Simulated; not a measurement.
# Calculations on C4H6S

## 1. Relaxation

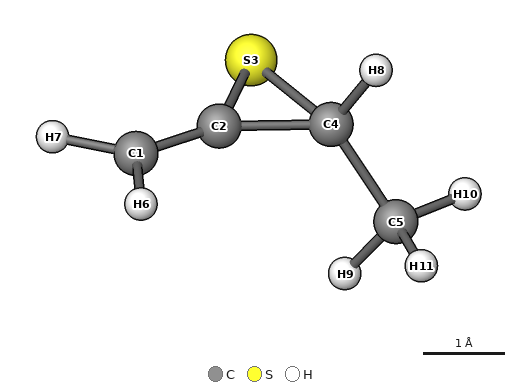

This is the input geometry for a relaxation of C$_{4}$H$_{6}$S. A ball-and-stick model, seen at a tilt.

The run was meant to prepare an end point of a later path (hydrogen shift) calculation, from a guessed geometry; whether the relaxed structure still is that end point isn't judged here.

The calculation used RKS PBE-D4/def2-SVP.

Input file:
```yaml
crystal:
  periodic: [false, false, false]
  atoms:
    - { symbol: C, position_ang: [-0.5437, 1.3883, 1.3131] }
    - { symbol: C, position_ang: [0.0906, 0.3962, 0.8699] }
    - { symbol: S, position_ang: [1.5668, -0.2647, 0.9891] }
    - { symbol: C, position_ang: [0.1754, -0.76, 0.0874] }
    - { symbol: C, position_ang: [0.202, -0.7424, -1.4113] }
    - { symbol: H, position_ang: [-1.6242, 1.596, 1.0035] }
    - { symbol: H, position_ang: [-0.1159, 2.1673, 1.9677] }
    - { symbol: H, position_ang: [-0.3279, -1.645, 0.4778] }
    - { symbol: H, position_ang: [0.6861, 0.1904, -1.7301] }
    - { symbol: H, position_ang: [0.7683, -1.5975, -1.7353] }
    - { symbol: H, position_ang: [-0.8122, -0.7855, -1.8113] }
basis:
  gaussian: { orbitals: def2-SVP }
hamiltonian:
  xc: pbe
  dispersion: d4
relax:
  f_tol: 0.02
  max_steps: 50
```

Command:
```bash
dft run input.yaml --threads 2 --pin off --max-ram 3072MiB --backend cpu --events-out ev --progress --plain --runs-dir out
```

What does the optimiser find from here?

Answer. S3 moves most after the best rigid fit: 0.17 Å. By element the largest moves are S 0.17 Å, H 0.13 Å, C 0.09 Å. Near-neighbour distances that change, for instance: S3–C4 1.730 → 1.879 Å, C2–S3 1.622 → 1.752 Å, C1–C2 1.258 → 1.338 Å, C2–C4 1.399 → 1.462 Å. Among the angles between lasting bonds that change: C1–C2–C4 151.6° → 145.7°, H6–C1–H7 113.5° → 118.5°, C1–C2–S3 139.0° → 143.4°. Over 6 accepted moves (8 points after the start) the energy falls by 82.0 kJ/mol. Largest force component: 5.9 eV/Å at the start, 0.0048 eV/Å at the end. The line search rejected the trial steps at points 3, 5 of the run, counted from 0.

Step by step:

| step | E − E(0), kJ/mol | largest force component, eV/Å | note |
| --- | --- | --- | --- |
| 0 | 0.00 | 5.9381 |  |
| 1 | -62.87 | 3.1421 |  |
| 2 | -79.88 | 0.6977 |  |
| 3 | -78.62 | 0.5796 | rejected |
| 4 | -81.71 | 0.1221 |  |
| 5 | -80.95 | 0.2221 | rejected |
| 6 | -81.97 | 0.0559 |  |
| 7 | -81.99 | 0.0217 |  |
| 8 | -82.00 | 0.0048 |  |

Final geometry:

```xyz
11

C    -0.5991    1.4596    1.3105
C     0.1352    0.4125    0.9163
S     1.7189   -0.3237    1.0509
C     0.1707   -0.7979    0.0970
C     0.2003   -0.7363   -1.4127
H    -1.6384    1.5629    0.9622
H    -0.1934    2.2284    1.9839
H    -0.3197   -1.6958    0.5218
H     0.7272    0.1728   -1.7611
H     0.7025   -1.6264   -1.8421
H    -0.8389   -0.7131   -1.8062
```

The end point in the same view:

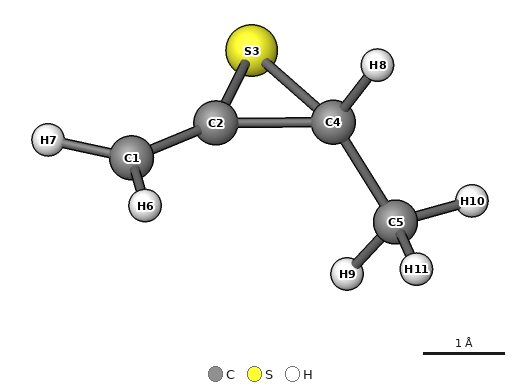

## 2. Relaxation

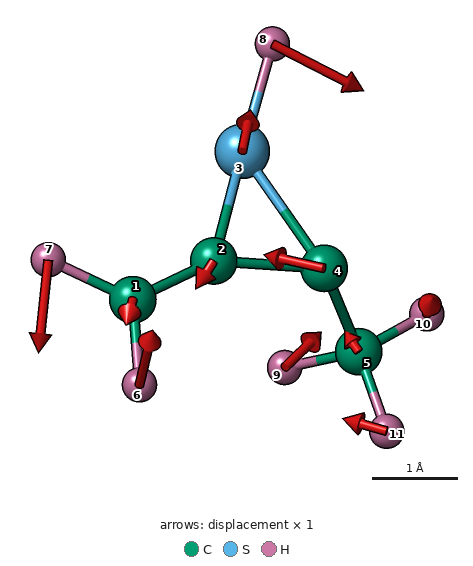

A relaxation of C$_{4}$H$_{6}$S. The starting structure is drawn; red arrows show the displacements, at their true length. The two geometries are superimposed by the best rigid fit.

A ball-and-stick model, seen from a free direction.

The run was meant to prepare an end point of a later path (hydrogen shift) calculation, from a guessed geometry; whether the relaxed structure still is that end point isn't judged here.

Theory: RKS PBE-D4/def2-SVP.

The input:
```yaml
crystal:
  periodic: [false, false, false]
  atoms:
    - { symbol: C, position_ang: [-0.5437, 1.3883, 1.3131] }
    - { symbol: C, position_ang: [0.0906, 0.3962, 0.8699] }
    - { symbol: S, position_ang: [1.5668, -0.2647, 0.9891] }
    - { symbol: C, position_ang: [0.1754, -0.76, 0.0874] }
    - { symbol: C, position_ang: [0.202, -0.7424, -1.4113] }
    - { symbol: H, position_ang: [-1.6242, 1.596, 1.0035] }
    - { symbol: H, position_ang: [-0.1159, 2.1673, 1.9677] }
    - { symbol: H, position_ang: [2.66459, -0.97476, 1.43076] }
    - { symbol: H, position_ang: [0.6861, 0.1904, -1.7301] }
    - { symbol: H, position_ang: [0.7683, -1.5975, -1.7353] }
    - { symbol: H, position_ang: [-0.8122, -0.7855, -1.8113] }
basis:
  gaussian: { orbitals: def2-SVP }
hamiltonian:
  xc: pbe
  dispersion: d4
relax:
  f_tol: 0.02
  max_steps: 50
output:
  orbitals: {}
```

Command:
```bash
dft run input.yaml --threads 2 --pin off --max-ram 3072MiB --backend cpu --events-out ev --progress --plain --runs-dir out
```

> Atoms of which element are displaced furthest, and by how much?

Hydrogen: up to 1.24 Å, against 0.83 Å for carbon.

> Describe the change and its energy.

Over 23 accepted moves (25 points after the start) the energy falls by 4.588 eV. Largest force component: 7.3 eV/Å at the start, 0.0097 eV/Å at the end. The line search rejected the trial steps at points 14, 21 of the run, counted from 0. The atom that moves furthest after the best rigid fit is H8 (1.24 Å). By element the largest moves are H 1.24 Å, C 0.83 Å, S 0.71 Å. Some distances before and after: C1–S3 2.700 → 3.831 Å, C2–S3 1.622 → 2.688 Å, C2–C4 1.399 → 1.324 Å, S3–C4 1.730 → 1.798 Å. Bonds break, among them: C2–S3 (1.62 → 2.69 Å). Among the angles between lasting bonds that change: C2–C4–S3 61.4° → 118.1°, C4–S3–H8 131.2° → 95.9°, C1–C2–C4 151.6° → 178.8°.

## 3. Path

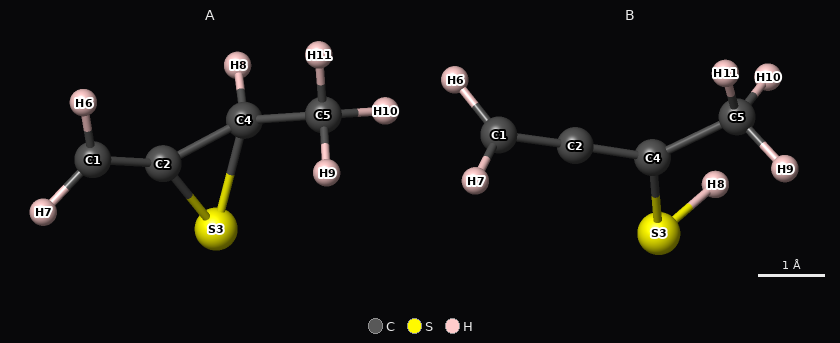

The two relaxed end points of a path for C₄H₆S. A ball-and-stick model, seen from a free direction.

These are results of an electronic-structure code, RKS PBE-D4/def2-SVP, not measurements.

Set-up: 5 movable images; climbing image; force threshold 0.05 eV/Å; iteration limit 60.

Start:
```xyz
11

C    -0.5990    1.4596    1.3106
C     0.1351    0.4124    0.9164
S     1.7187   -0.3242    1.0512
C     0.1705   -0.7980    0.0969
C     0.2004   -0.7361   -1.4128
H    -1.6382    1.5632    0.9621
H    -0.1933    2.2281    1.9843
H    -0.3202   -1.6958    0.5214
H     0.7276    0.1729   -1.7610
H     0.7025   -1.6263   -1.8422
H    -0.8387   -0.7126   -1.8065
```

End:
```xyz
11

C    -0.9074    1.6945    1.3026
C    -0.3101    0.6881    0.6994
S     1.4475   -1.3161    1.0451
C     0.3115   -0.3062    0.0846
C     0.2097   -0.5839   -1.3942
H    -1.9314    1.6004    1.7074
H    -0.4085    2.6719    1.4334
H     1.0932   -2.5067    0.4763
H     1.2069   -0.5036   -1.8745
H    -0.1591   -1.6172   -1.5737
H    -0.4871    0.1218   -1.8858
```

**What barrier does the band find between them, and by what path?**

The highest point, image 2, lies 2.81 eV above the start and 2.35 eV above the end; the end is at +0.46 eV relative to the start. Breaking: C2–S3 (1.75 → 1.83 at the top → 2.69 Å), C4–H8 (1.11 → 1.87 at the top → 2.37 Å). Forming: S3–H8 (2.51 → 1.40 at the top → 1.37 Å). The band converged in 24 iterations, with a climbing image at the top.

Energies of the converged images:

```tsv
image	path (Å)	E (eV)
0	0.00	0.000
1	0.84	0.944
2	1.67	2.811
3	2.55	2.158
4	3.42	0.802
5	4.29	0.507
6	5.17	0.461
```

The geometry at the top of the path:

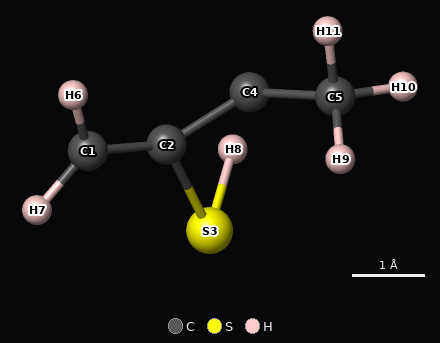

Wall time of the runs: PBE-D4/def2-SVP relaxation (2 runs, 11 atoms), 9.4 to 25 s each; PBE-D4/def2-SVP vibrational analysis, 37 s; PBE-D4/def2-SVP path search (11 atoms), 1.8 min. They ran on 2 threads of Intel Xeon 6975P-C (Granite Rapids). This isn't a like-for-like benchmark. The hosts were shared, and the program was a development build.
